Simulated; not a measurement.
**C₃H₃F₅: density, localisation and related maps**

```yaml
atoms:
  - { symbol: F, position_ang: [-1.4736, -0.0232, -1.8972] }
  - { symbol: C, position_ang: [-1.0359, 0.3409, -0.6659] }
  - { symbol: F, position_ang: [-2.0230, 0.0602, 0.2150] }
  - { symbol: C, position_ang: [0.2077, -0.4544, -0.3461] }
  - { symbol: C, position_ang: [0.9220, 0.0021, 0.9006] }
  - { symbol: F, position_ang: [1.2391, 1.3047, 0.8313] }
  - { symbol: F, position_ang: [2.0632, -0.6779, 1.0591] }
  - { symbol: F, position_ang: [0.1946, -0.1717, 2.0045] }
  - { symbol: H, position_ang: [-0.8767, 1.4232, -0.6664] }
  - { symbol: H, position_ang: [-0.0580, -1.5070, -0.2361] }
  - { symbol: H, position_ang: [0.9060, -0.3539, -1.1783] }
```

Geometry: PBE0-D4/def2-TZVP.

These are results of RKS PBE0-D4/def2-TZVPP, not measurements.

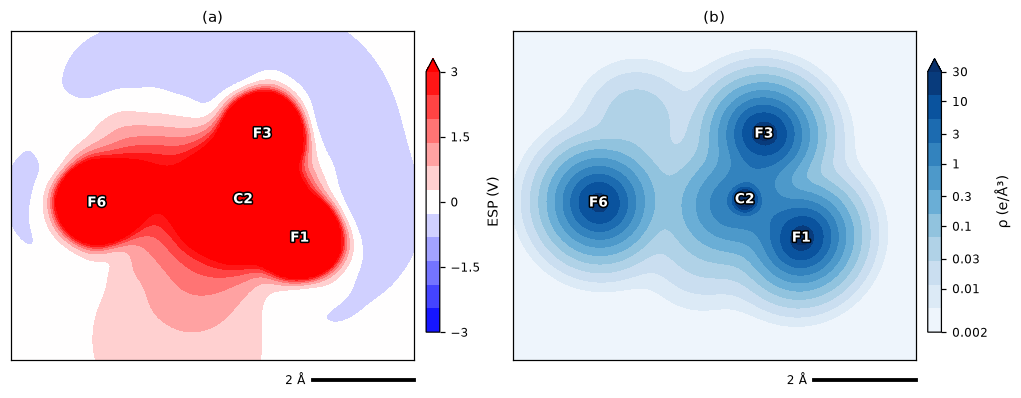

Figure 1. (a) molecular electrostatic potential; (b) total electron density on the plane of atoms F1, C2 and F3.

### Interpret the plot.

The plane passes through F and C nuclei.
C–F (1.36 Å): ρ is about 2.3 e/Å³ halfway, with its minimum of 1.8 e/Å³ about 0.5 Å from C.
In this plane, outside the dense part of the molecule, the potential is most negative (−0.6 V) near F3.

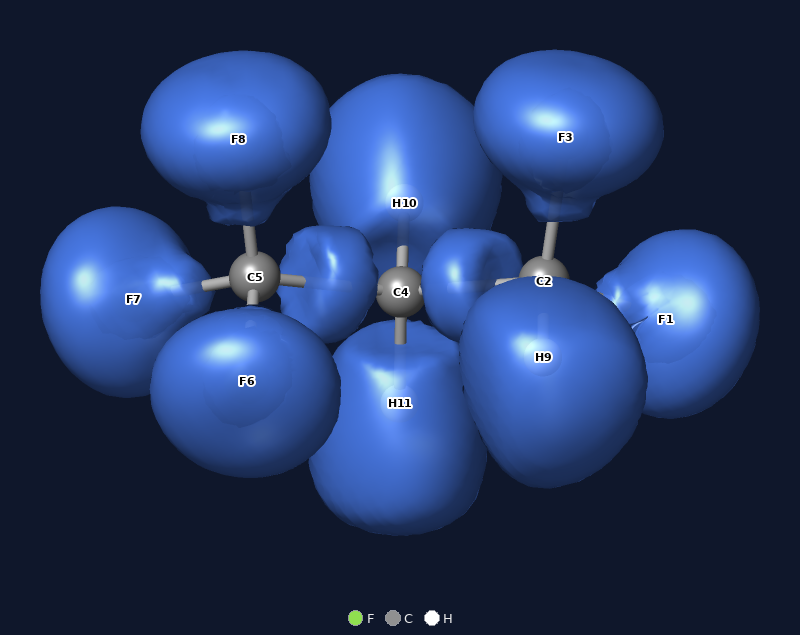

Figure 2. Isosurface of the electron localisation function at 0.75 (blue), seen from one side. Only the valence region is drawn (cores and ρ < 0.01 e/Å³ removed).

### What do the ELF domains correspond to?

At this value the surface marks out two regions between bonded C–C atoms (shared pairs), three regions around hydrogen nuclei and five regions on F in which the atom's valence shell and bonds are merged.


C–F (1.33 Å): the ELF peaks at about 0.85 between the atoms (a polar covalent bond). C–C (1.51 Å): the ELF peaks at about 1 between the atoms (a covalent bond).

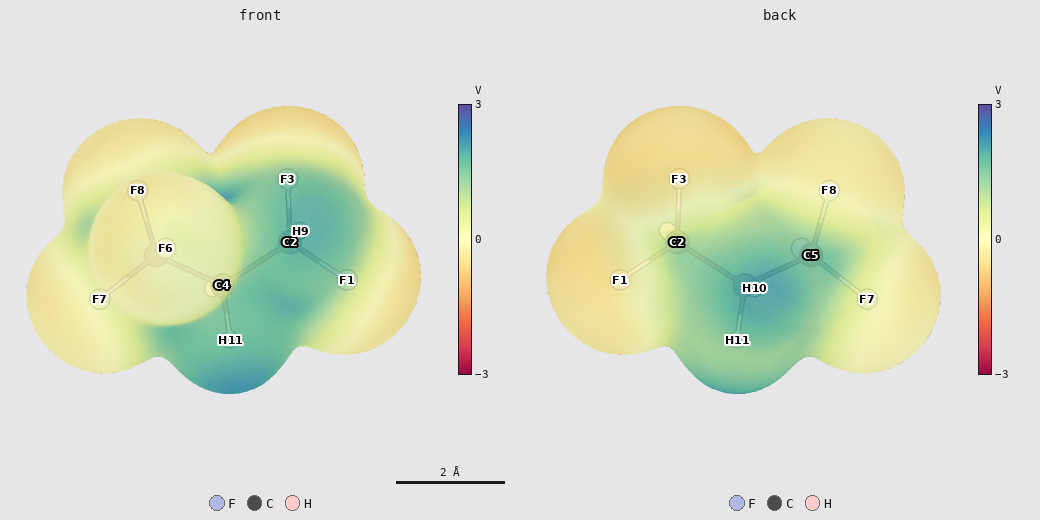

Figure 3. The molecular electrostatic potential painted on the density surface at 0.004 e/bohr³, seen from the front and from behind; the colour scale runs from red (negative) to blue (positive).

### Which sites attract a positive test charge, and which a negative one?

A positive charge is drawn to the negative regions and a negative charge to the positive ones. The most negative region (about −0.6 V) lies over F1 and F3, the most positive (about +2.1 V) over C2, H10 and H11.

Run time: the PBE0-D4/def2-TZVPP single point behind this (11 atoms in its input) needed 3.5 s on 4 threads of Intel Xeon Platinum 8375C. Command: `dft run in.yaml --threads 4 --pin off --events-out ev --progress --plain --max-ram 11315MiB`. The host was shared, and the program was a development build.
